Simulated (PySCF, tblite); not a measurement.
# CH2Cl4Si: bond homolysis

Wanted: bond homolysis for CH2Cl4Si (`ClC[Si](Cl)(Cl)Cl`).

Programs: tblite 0.8.0 and PySCF 2.14.0, with routines of our own; each step states its level. All values are computed. Atoms count from 0.

## (1) The system as given

8 atoms, charge 0, multiplicity 1; geometry from: start built from the parent or by distance geometry.

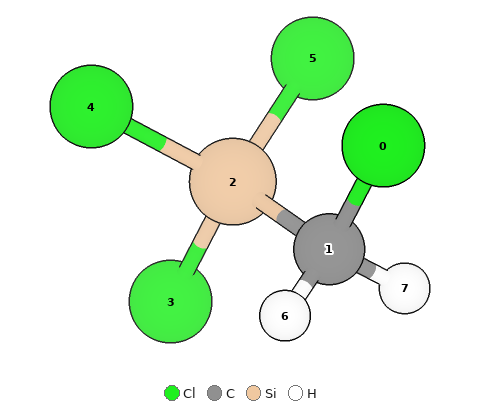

The starting geometry (chlorine green, carbon grey, silicon light orange, hydrogen white).

## (2) Optimising the geometry with GFN2-xTB

Job settings and geometry (Å):

```
{"job": {"kind": "relax", "xc": "GFN2-xTB", "basis": "xTB"}, "charge": 0, "multiplicity": 1}
Cl    -1.833900     1.377300     0.014200
C     -1.010600    -0.161100    -0.185400
Si     0.813700     0.007500     0.109900
Cl     1.753500    -1.765500    -0.127100
Cl     1.692500     1.275800    -1.209800
Cl     1.267600     0.675100     1.968800
H     -1.225800    -0.534800    -1.177300
H     -1.438900    -0.855500     0.557500
```

Launch:

```console
OMP_NUM_THREADS=1 python redox_run.py task.json out
```

The driver reads the jobs from task.json and runs them one after another.

Standard output:

```text
step      E/eV     max force
  0    -631.30005    1.957
  1    -631.35963    0.904
  2    -631.38196    0.332
  3    -631.38980    0.248
  4    -631.39427    0.175
  5    -631.39756    0.149
  6    -631.39913    0.093
  7    -631.39980    0.070
  8    -631.40032    0.066
  9    -631.40110    0.092
 10    -631.40187    0.096
 11    -631.40236    0.061
 12    -631.40257    0.041
 13    -631.40266    0.026
 14    -631.40272    0.024
 15    -631.40275    0.019
 16    -631.40278    0.012
 17    -631.40280    0.018
 18    -631.40281    0.016
 19    -631.40282    0.008
```

Relaxation path:

```csv
step,energy from step 0 (eV),largest force (eV/Å)
0,0.0000,1.9569
1,-0.0596,0.9035
2,-0.0819,0.3325
3,-0.0897,0.2482
4,-0.0942,0.1748
5,-0.0975,0.1493
6,-0.0991,0.0928
7,-0.0997,0.0701
8,-0.1003,0.0663
9,-0.1010,0.0923
10,-0.1018,0.0957
11,-0.1023,0.0605
12,-0.1025,0.0406
13,-0.1026,0.0257
14,-0.1027,0.0242
15,-0.1027,0.0189
16,-0.1027,0.0122
17,-0.1027,0.0184
18,-0.1028,0.0162
19,-0.1028,0.0078
```

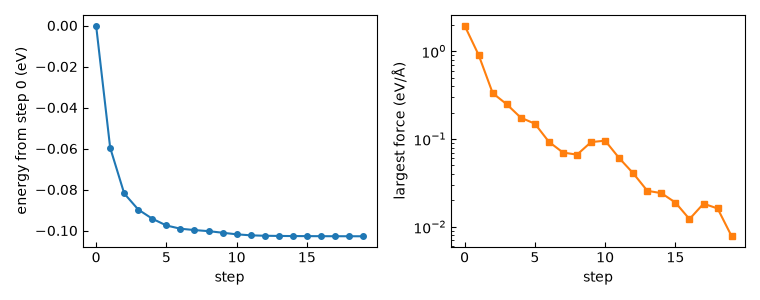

Energy and largest force along the relaxation.

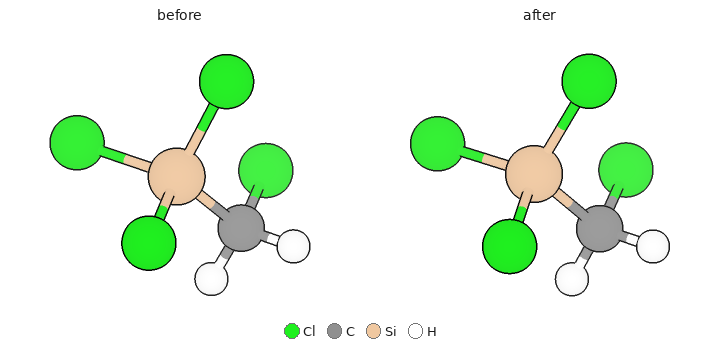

Before and after, at one scale.

Close pairs (by a distance rule), those that changed most:

```csv
bond,before (Å),after (Å),change (Å)
C1–Si2,1.856,1.922,+0.066
Cl0–C1,1.756,1.792,+0.036
Si2–Cl4,2.030,2.007,-0.023
Si2–Cl5,2.027,2.008,-0.019
C1–H7,1.103,1.088,-0.015
C1–H6,1.082,1.088,+0.007
Si2–Cl3,2.021,2.021,+0.000
```

The final coordinates are the input of the step that follows.

## (3) Infrared spectrum with GFN2-xTB

Job settings and geometry (Å):

```
{"job": {"kind": "ir", "xc": "GFN2-xTB", "basis": "xTB"}, "charge": 0, "multiplicity": 1}
Cl    -1.834938     1.392876     0.014385
C     -0.988415    -0.175606    -0.170380
Si     0.902110     0.019765     0.114899
Cl     1.721113    -1.811299    -0.131419
Cl     1.652048     1.302792    -1.234720
Cl     1.225101     0.681473     1.982744
H     -1.217541    -0.534356    -1.172114
H     -1.441364    -0.856820     0.547475
```

Standard output:

```text
mode    cm-1     km/mol
  1      33.5      1.38
  2      76.5      1.00
  3     120.5      2.33
  4     127.7      3.29
  5     170.4     16.24
  6     171.2     11.91
  7     243.2     22.83
  8     413.0     14.07
  9     523.7     74.58
 10     530.2     41.07
 11     657.6     43.40
 12     739.5     85.96
 13     749.0     97.39
 14    1085.2     12.63
 15    1190.1      0.52
 16    1418.6     17.69
 17    2989.6      2.41
 18    2991.4      6.43
ZPE 85.119  H(298)-E 110.321  G(298)-E -7.617 kJ/mol  S 395.57 J/(mol K)
```

The strongest bands and the atoms that carry them (share of the mass-weighted mode):

```csv
cm⁻¹,km/mol,atoms
170,16.2,"Cl5 21 %, Si2 20 %, Cl4 20 %, Cl3 17 %"
243,22.8,"Cl3 29 %, Si2 25 %, Cl0 23 %, C1 12 %"
524,74.6,"Si2 65 %, Cl3 22 %"
530,41.1,"Si2 58 %, Cl4 19 %, Cl5 18 %"
658,43.4,"C1 55 %, Si2 24 %, Cl0 13 %"
740,86.0,"H7 34 %, H6 34 %, C1 27 %"
749,97.4,"C1 61 %, Si2 14 %, Cl0 12 %"
1419,17.7,"H7 46 %, H6 46 %"
```

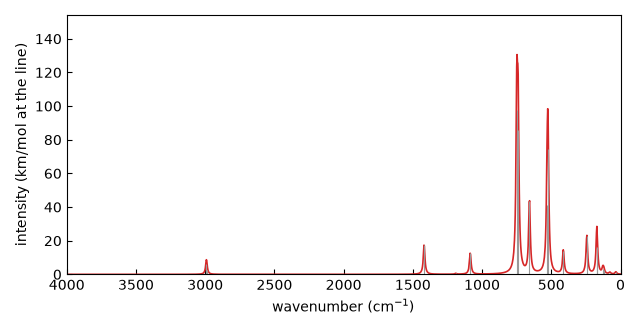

The infrared spectrum from these modes, unscaled. Lines are broadened to a width of 14 cm⁻¹ (Lorentzian).

## (4) Geometry optimisation at PBE0-D3(BJ)/def2-SVP

The job, as its differences from that of step 3:

```diff
@@ -1,2 +1,2 @@
-{"job": {"kind": "ir", "xc": "GFN2-xTB", "basis": "xTB"}, "charge": 0, "multiplicity": 1}
+{"job": {"xc": "PBE0", "basis": "def2-SVP", "d3": "d3bj", "grid": 1, "kind": "geom"}, "charge": 0, "multiplicity": 1}
 Cl    -1.834938     1.392876     0.014385
```

Standard output:

```text
step   0  E = -2168.30507665  max force = 0.032630
step   1  E = -2168.30765167  max force = 0.008009
step   2  E = -2168.30783371  max force = 0.003627
step   3  E = -2168.30770090  max force = 0.004589
step   4  E = -2168.30790582  max force = 0.000269
step   5  E = -2168.30790884  max force = 0.000209
optimisation converged
```

Wall time 31 s (1 thread of Intel Xeon at 2.60GHz, shared host); peak memory 0.51 GiB.

Along the way: (the energy doesn't fall at every step)

```csv
step,energy from step 0 (eV),largest force component (eV/Å)
0,0.0000,1.6779
1,-0.0701,0.4118
2,-0.0750,0.1865
3,-0.0714,0.2360
4,-0.0770,0.0138
5,-0.0771,0.0107
```

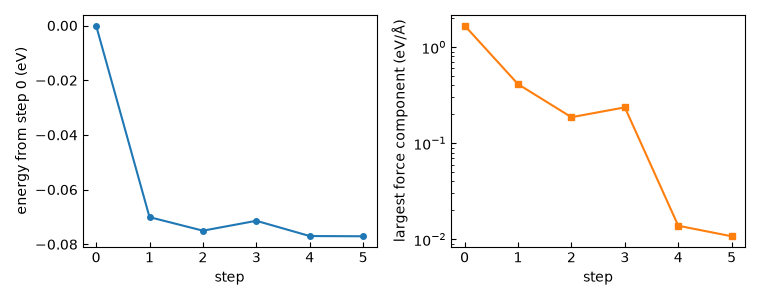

Energy and force, step by step.

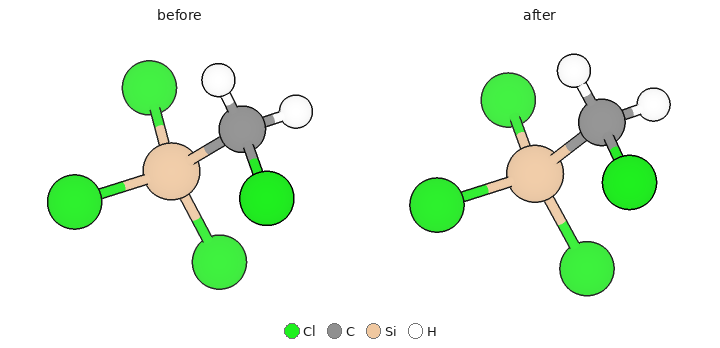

Before and after, at one scale.

Distances of close pairs at the start and the end, largest changes first:

```csv
bond,before (Å),after (Å),change (Å)
C1–Si2,1.922,1.869,-0.053
Si2–Cl5,2.008,2.042,+0.034
Si2–Cl4,2.007,2.040,+0.033
Si2–Cl3,2.021,2.050,+0.029
C1–H6,1.088,1.100,+0.012
Cl0–C1,1.792,1.780,-0.012
C1–H7,1.088,1.100,+0.012
```

The end geometry stands in the next job.

```csv
at the end point,value
point group (found at 0.08 Å tolerance),Cs
"rotational constants (GHz, main isotopes)","1.395, 0.862, 0.820"
dipole moment (D),1.62
```

## (5) Single point (CH₂Cl₄Si): M06-2X/def2-TZVP

Geometry: PBE0-D3(BJ)/def2-SVP.

Job settings and geometry (Å):

```
{"job": {"kind": "sp", "xc": "M06-2X", "basis": "def2-TZVP", "grid": 3}, "charge": 0, "multiplicity": 1}
Cl    -1.969717     1.181893     0.046361
C     -0.965828    -0.272866    -0.163365
Si     0.841180     0.118625     0.109042
Cl     1.897977    -1.613757    -0.179366
Cl     1.474328     1.516802    -1.235130
Cl     1.159770     0.797263     2.008526
H     -1.112224    -0.664556    -1.181271
H     -1.295995    -1.040756     0.552128
```

Standard output:

```text
coarse grid: 41800 points
cycle   1  E = -2169.6893911218  dE =  7.434e-01  |g| = 4.849e-01  |ddm| = 2.399e+00
cycle   2  E = -2169.6701928163  dE =  1.920e-02  |g| = 5.898e-01  |ddm| = 8.945e-01
cycle   3  E = -2169.7567597102  dE = -8.657e-02  |g| = 4.329e-02  |ddm| = 4.656e-01
cycle   4  E = -2169.7571809999  dE = -4.213e-04  |g| = 1.858e-02  |ddm| = 5.070e-02
cycle   5  E = -2169.7572566764  dE = -7.568e-05  |g| = 5.327e-03  |ddm| = 1.715e-02
cycle   6  E = -2169.7572641498  dE = -7.473e-06  |g| = 2.108e-03  |ddm| = 5.926e-03
final grid: 128440 points
cycle   7  E = -2169.7607413327  dE = -1.939e-05  |g| = 5.380e-03  |ddm| = 2.468e-02
cycle   8  E = -2169.7607428350  dE = -1.502e-06  |g| = 3.870e-03  |ddm| = 6.544e-03
cycle   9  E = -2169.7607453897  dE = -2.555e-06  |g| = 7.717e-04  |ddm| = 3.133e-03
cycle  10  E = -2169.7607455377  dE = -1.479e-07  |g| = 9.318e-05  |ddm| = 5.681e-04
cycle  11  E = -2169.7607455399  dE = -2.287e-09  |g| = 4.129e-05  |ddm| = 1.179e-04
converged SCF energy = -2169.7607455399
```

Run time: 20 s. Hardware: 1 thread of Intel Xeon at 2.60GHz, shared host; peak memory 0.97 GiB.

## (6) Geometry optimisation with GFN2-xTB

This step treats CHCl₄Si radical, labelled `Cl[CH][Si](Cl)(Cl)Cl` (the label fixes atoms and charge, not where charge and spin sit).

Job settings and geometry (Å):

```
{"job": {"kind": "relax", "xc": "GFN2-xTB", "basis": "xTB"}, "charge": 0, "multiplicity": 2}
Cl    -1.953500     1.175800     0.041100
C     -0.976600    -0.264200    -0.186400
Si     0.858600     0.111000     0.112200
Cl     1.895500    -1.599100    -0.200000
Cl     1.471100     1.513000    -1.223800
Cl     1.148800     0.795500     1.999700
H     -1.295600    -1.034900     0.541100
```

Standard output:

```text
step      E/eV     max force
  0    -615.40288    1.875
  1    -615.47697    1.471
  2    -615.59156    0.819
  3    -615.62410    0.730
  4    -615.67294    0.616
  5    -615.68596    0.450
  6    -615.69773    0.385
  7    -615.70435    0.366
  8    -615.71378    0.305
  9    -615.72455    0.401
 10    -615.73726    0.421
 11    -615.74919    0.327
 12    -615.75773    0.321
 13    -615.76149    0.196
 14    -615.76334    0.150
 15    -615.76429    0.128
 16    -615.76541    0.147
 17    -615.76735    0.184
 18    -615.77032    0.210
 19    -615.77235    0.167
 20    -615.77337    0.066
 21    -615.77360    0.032
 22    -615.77367    0.030
 23    -615.77376    0.044
 24    -615.77385    0.039
 25    -615.77391    0.018
 26    -615.77393    0.014
 27    -615.77394    0.013
 28    -615.77396    0.016
 29    -615.77398    0.015
 30    -615.77400    0.017
 31    -615.77403    0.021
 32    -615.77408    0.028
 33    -615.77415    0.032
 34    -615.77422    0.027
 35    -615.77425    0.018
 36    -615.77427    0.017
 37    -615.77429    0.019
 38    -615.77433    0.025
 39    -615.77437    0.029
 40    -615.77442    0.020
 41    -615.77445    0.018
 42    -615.77448    0.024
 43    -615.77453    0.032
 44    -615.77463    0.043
 45    -615.77475    0.045
 46    -615.77486    0.033
 47    -615.77493    0.022
 48    -615.77499    0.030
 49    -615.77509    0.057
 50    -615.77531    0.093
 51    -615.77572    0.129
 52    -615.77621    0.125
 53    -615.77637    0.130
 54    -615.77654    0.079
 55    -615.77691    0.027
 56    -615.77695    0.033
 57    -615.77702    0.041
 58    -615.77710    0.033
 59    -615.77715    0.022
 60    -615.77718    0.013
 61    -615.77718    0.011
 62    -615.77719    0.002
```

Relaxation path: (not every step is listed)

```csv
step,energy from step 0 (eV),largest force (eV/Å)
0,0.0000,1.8746
1,-0.0741,1.4706
2,-0.1887,0.8187
3,-0.2212,0.7303
4,-0.2701,0.6156
5,-0.2831,0.4501
6,-0.2948,0.3846
7,-0.3015,0.3662
8,-0.3109,0.3053
12,-0.3549,0.3208
16,-0.3625,0.1467
20,-0.3705,0.0658
24,-0.3710,0.0392
28,-0.3711,0.0165
32,-0.3712,0.0283
36,-0.3714,0.0171
40,-0.3715,0.0196
44,-0.3718,0.0434
48,-0.3721,0.0296
52,-0.3733,0.1248
56,-0.3741,0.0329
57,-0.3741,0.0405
58,-0.3742,0.0333
59,-0.3743,0.0216
60,-0.3743,0.0135
61,-0.3743,0.0107
62,-0.3743,0.0022
```

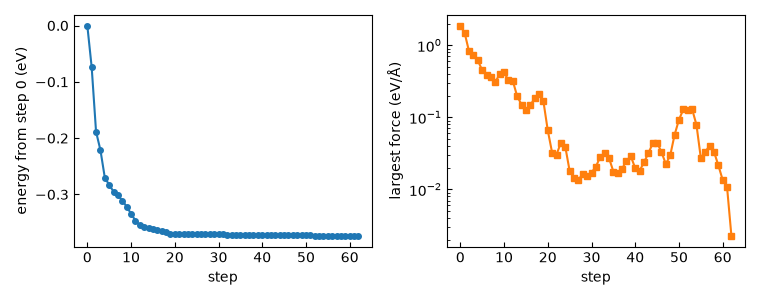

Energy and largest force along the relaxation.

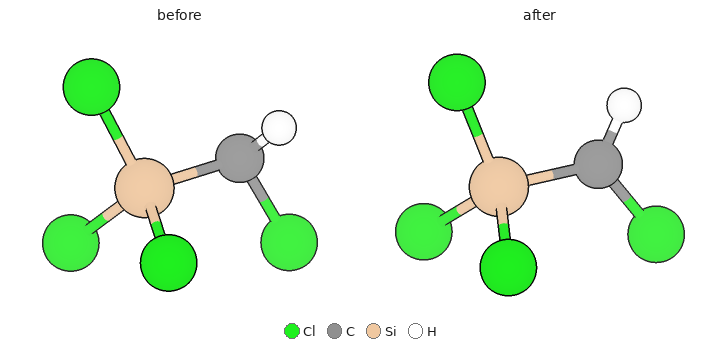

The geometry before (left) and after (right).

Close pairs (by a distance rule), those that changed most:

```csv
bond,before (Å),after (Å),change (Å)
Cl0–C1,1.755,1.685,-0.070
C1–Si2,1.897,1.862,-0.035
C1–H6,1.107,1.079,-0.028
Si2–Cl4,2.031,2.021,-0.010
Si2–Cl3,2.024,2.015,-0.009
Si2–Cl5,2.029,2.021,-0.008
```

The final coordinates are the input of the step that follows.

## (7) Harmonic vibrations with GFN2-xTB

Job settings and geometry (Å):

```
{"job": {"kind": "ir", "xc": "GFN2-xTB", "basis": "xTB"}, "charge": 0, "multiplicity": 2}
Cl    -2.090020     1.071120     0.217246
C     -0.942695    -0.155279     0.084140
Si     0.890239     0.157982     0.185976
Cl     1.774685    -1.639258    -0.034197
Cl     1.493693     1.422410    -1.270112
Cl     1.389409     0.976135     1.964989
H     -1.366929    -1.136098    -0.064001
```

Standard output:

```text
mode    cm-1     km/mol
  1      21.4      0.42
  2      78.4      1.45
  3     125.6      2.42
  4     131.3      4.30
  5     171.2     16.46
  6     179.9     12.53
  7     266.6     18.40
  8     360.0     33.90
  9     412.0     15.91
 10     510.9     92.78
 11     526.0     72.18
 12     688.7     53.92
 13     935.6     77.56
 14    1189.3      2.82
 15    3065.2      3.98
ZPE 51.811  H(298)-E 77.354  G(298)-E -43.225 kJ/mol  S 404.42 J/(mol K)
```

The strongest bands and the atoms that carry them (share of the mass-weighted mode):

```csv
cm⁻¹,km/mol,atoms
171,16.5,"Cl4 23 %, Cl5 23 %, Si2 19 %, Cl3 15 %"
267,18.4,"Cl3 29 %, Cl0 25 %, Si2 21 %, C1 16 %"
360,33.9,"H6 60 %, C1 31 %"
412,15.9,"Cl5 27 %, Cl4 27 %, Si2 17 %, Cl3 14 %"
511,92.8,"Si2 60 %, Cl4 17 %, Cl5 17 %"
526,72.2,"Si2 66 %, Cl3 26 %"
689,53.9,"C1 53 %, Si2 27 %, Cl0 15 %"
936,77.6,"C1 59 %, H6 20 %, Cl0 12 %"
```

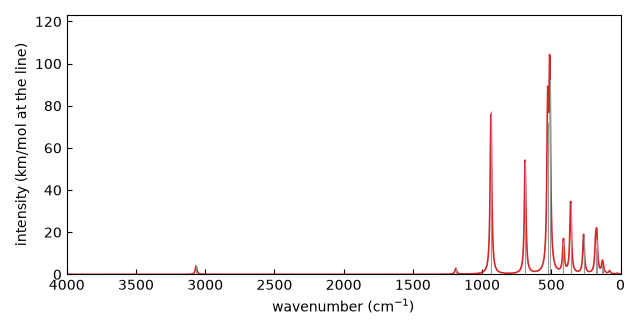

The infrared spectrum from these modes, unscaled. Lines are broadened to a width of 14 cm⁻¹ (Lorentzian).

## (8) Optimising the geometry at PBE0-D3(BJ)/def2-SVP

This step treats CHCl4Si radical, labelled `Cl[CH][Si](Cl)(Cl)Cl` (the label fixes atoms and charge, not where charge and spin sit).

The job, as its differences from that of step 7:

```diff
@@ -1,2 +1,2 @@
-{"job": {"kind": "ir", "xc": "GFN2-xTB", "basis": "xTB"}, "charge": 0, "multiplicity": 2}
+{"job": {"xc": "PBE0", "basis": "def2-SVP", "d3": "d3bj", "grid": 1, "kind": "geom"}, "charge": 0, "multiplicity": 2}
 Cl    -2.090020     1.071120     0.217246
```

Standard output:

```text
step   0  E = -2167.65071870  max force = 0.023265
step   1  E = -2167.65211608  max force = 0.006055
step   2  E = -2167.65223871  max force = 0.003665
step   3  E = -2167.65230689  max force = 0.002946
step   4  E = -2167.65235691  max force = 0.000228
step   5  E = -2167.65236028  max force = 0.000202
optimisation converged
```

Run time: 44 s. Hardware: 1 thread of Intel Xeon at 2.60GHz, shared host.

The steps of the relaxation:

```csv
step,energy from step 0 (eV),largest force component (eV/Å)
0,0.0000,1.1963
1,-0.0380,0.3114
2,-0.0414,0.1885
3,-0.0432,0.1515
4,-0.0446,0.0117
5,-0.0447,0.0104
```

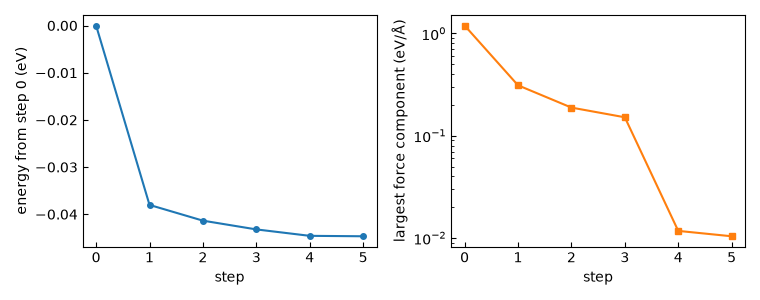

Energy and force, step by step.

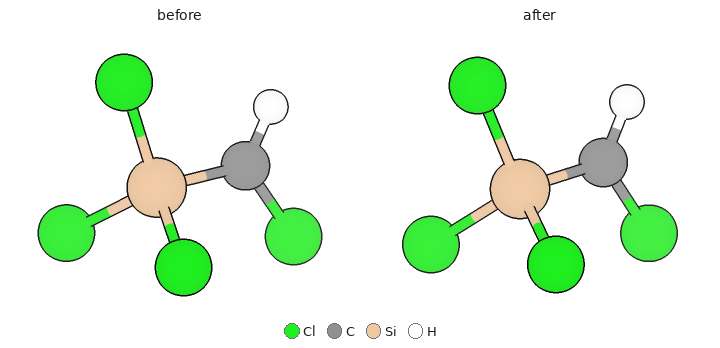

The geometry before (left) and after (right).

Distances of close pairs at the start and the end, largest changes first:

```csv
bond,before (Å),after (Å),change (Å)
Si2–Cl3,2.015,2.045,+0.030
C1–Si2,1.862,1.835,-0.028
Si2–Cl5,2.021,2.048,+0.027
Si2–Cl4,2.021,2.045,+0.024
C1–H6,1.079,1.095,+0.016
Cl0–C1,1.685,1.698,+0.013
```

The final coordinates are the input of the step that follows.

```csv
at the end point,value
point group (found at 0.08 Å tolerance),C1
"rotational constants (GHz, main isotopes)","1.375, 0.842, 0.821"
dipole moment (D),1.46
⟨S²⟩,0.754
```

(Part 1 of 4 ends here.)
